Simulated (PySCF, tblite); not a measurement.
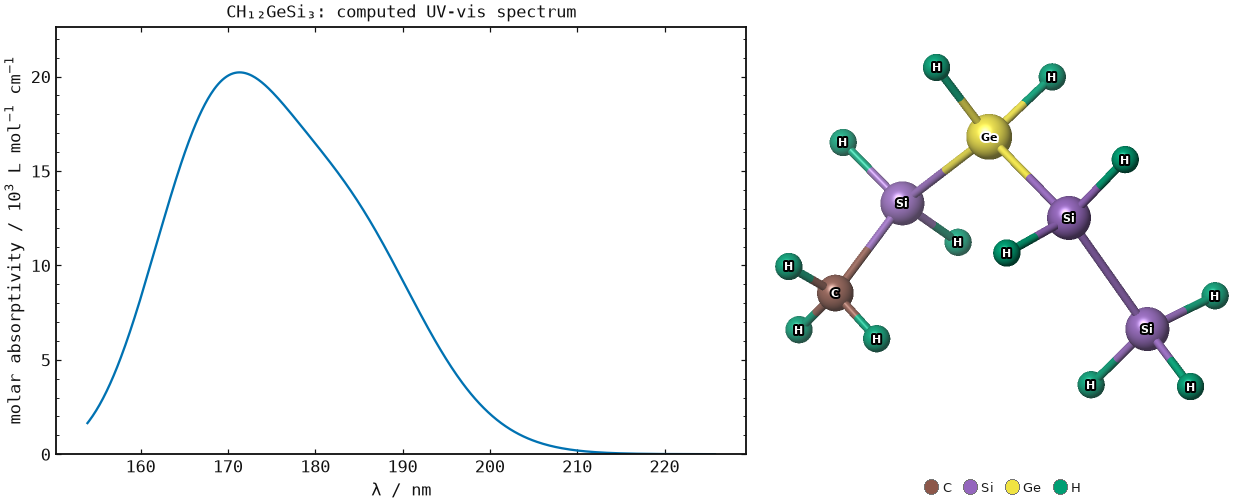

Computed absorption of CH₁₂GeSi₃, SMILES C[SiH2][GeH2][SiH2][SiH3], singlet. Vertical TDDFT excitations, CAM-B3LYP/def2-SVPD with PySCF 2.14.0, at a GFN2-xTB geometry (a minimum by its frequencies), gas phase. The lowest 8 singlet states are shown; each is broadened by a Gaussian of 1/e half-width 0.40 eV.

### Which of the computed transitions is the brightest, and what character does the calculation give it?

S1 at 6.69 eV (185 nm), f = 0.228, mainly HOMO → LUMO (65 %).

### Does any vertical transition fall in the visible?

No singlet lies below 3.1 eV (beyond 400 nm), so at this level no vertical transition falls in the visible.

### List the transitions behind the spectrum.

| state | E (eV) | λ (nm) | f | main character |
| --- | --- | --- | --- | --- |
| S1 | 6.69 | 185 | 0.228 | HOMO → LUMO (65 %) |
| S2 | 6.88 | 180 | 0.028 | HOMO → LUMO+1 (52 %) |
| S3 | 6.98 | 178 | 0.016 | HOMO−1 → LUMO (64 %) |
| S4 | 7.19 | 173 | 0.093 | HOMO−1 → LUMO+1 (25 %) |
| S5 | 7.20 | 172 | 0.165 | HOMO−1 → LUMO+1 (53 %) |
| S6 | 7.32 | 169 | 0.093 | HOMO → LUMO+4 (32 %) |
| S7 | 7.51 | 165 | 0.034 | HOMO−2 → LUMO (25 %) |
| S8 | 7.56 | 164 | 0.142 | HOMO−2 → LUMO (32 %) |

Caveats: the tight-binding geometry is rougher than a DFT one and adds to the error; one conformer of a flexible molecule; core orbitals are frozen in the response.

Wall times with 17 atoms in the input: TDDFT CAM-B3LYP/def2-SVPD in PySCF, 2.5 min, on one thread of Intel Xeon at 2.5 GHz. Time covers all that its run computed. The hosts were shared with other jobs, which can slow a run.
